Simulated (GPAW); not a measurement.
# 1T-ZrSe2 monolayer: dipole along the normal against field, fitted and tested on a withheld row

System: 1T-ZrSe2 monolayer, 2 Se and 1 Zr in the cell. Cell as run: a = 3.796, b = 3.796, c = 21.162 Å, angles 90.0, 90.0, 120.0°, 3 atoms. From the study “1T-ZrSe2 monolayer in an electric field”.

Method: GPAW, PAW setups; layer in a repeated cell with vacuum, relaxation of atoms and in-plane cell; induced dipole against applied field (GPAW 26.7.0). Settings shared by all rows: cutoff 400 eV. The levels nearest the Fermi level on the mesh lie 0.522 eV apart, so the slab is gapped there: the smearing puts the Fermi level inside the gap, and from either face the ionisation energy is the work function plus 0.23 eV. Both are Kohn-Sham levels on the mesh, and semilocal gaps are too small, so the affinity tends to come out too large and the ionisation energy too small. The layer's cell and atoms come from the relaxation; spin-orbit coupling and temperature are left out.

Results; the value marked ? is withheld:

```csv
field (V/Å),dipole along the normal (e·Å)
-0.2,-0.0721
-0.1,-0.0360
-0.05,-0.0180
0,?
0.05,0.0180
0.1,0.0360
0.2,0.0721
0.3,0.1081
```

Q: What dipole along the normal should the row at field = 0 V/Å hold? Fit a suitable law to the other rows.

**Law.** In a weak field the induced dipole is proportional to the field, so the points should lie on a straight line whose intercept is the permanent dipole. In symbols, p = c0 + c1 F, with dipole along the normal in e·Å.

**Fit.** Least squares on 7 rows: the means are 0.0428571 for F and 0.0154429 for the value; the sums about the means are Sxx = 0.182143 and Sxy = 0.0656371. So c1 = Sxy/Sxx = 0.360361 and c0 = 0.0154429 − c1 × 0.0428571 = -1.1765e-6.

```csv
field (V/Å),computed,fit,computed − fit
-0.2,-0.0721,-0.07207,-0.00003
-0.1,-0.0360,-0.03604,0.00004
-0.05,-0.0180,-0.01802,0.00002
0.05,0.0180,0.01802,-0.00002
0.1,0.0360,0.03603,-0.00003
0.2,0.0721,0.07207,0.00003
0.3,0.1081,0.10811,-0.00001
```

The slope, 0.36 e Å²/V, is the response of the cell; times 14.40 eV Å it is a polarisability volume α of 5.19 Å³. Over the cell's area of 12.48 Å², 4πα/A = 5.23 Å, which in a slab model is d (1 − 1/ε).

**Prediction.** At field = 0 V/Å the law predicts 0.00000 e·Å. The computed value is 0.0005 e·Å, 0.00050 above the prediction. The row lies between fitted rows, so this is an interpolation. The miss is 19 times the rms residual of the fit, 0.00003.

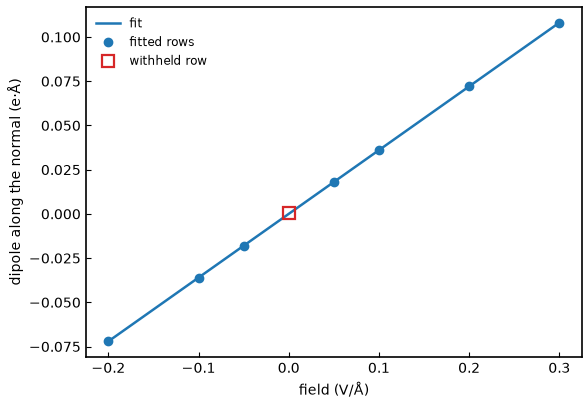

The rows, the fitted law and the withheld row.

Wall times in the study that this comes from, which may hold more runs than are used here (GPAW, whole script, PBE, ZrSe2, 3 atoms, k-mesh 9×9, cutoff 400 eV): 8 runs, 19 to 63 s each, on 1 thread of Arm Neoverse V2, shared host.

[Logs are printed without paths, hosts, clocks, repeated set-up lines and the standing remarks that a program may print on its own settings, such as how far it seeks lower states.]

[Hosts, paths, dates, database ids (printed as entryN), source tags and the programs' standing remarks are cut or masked in the printed files.]
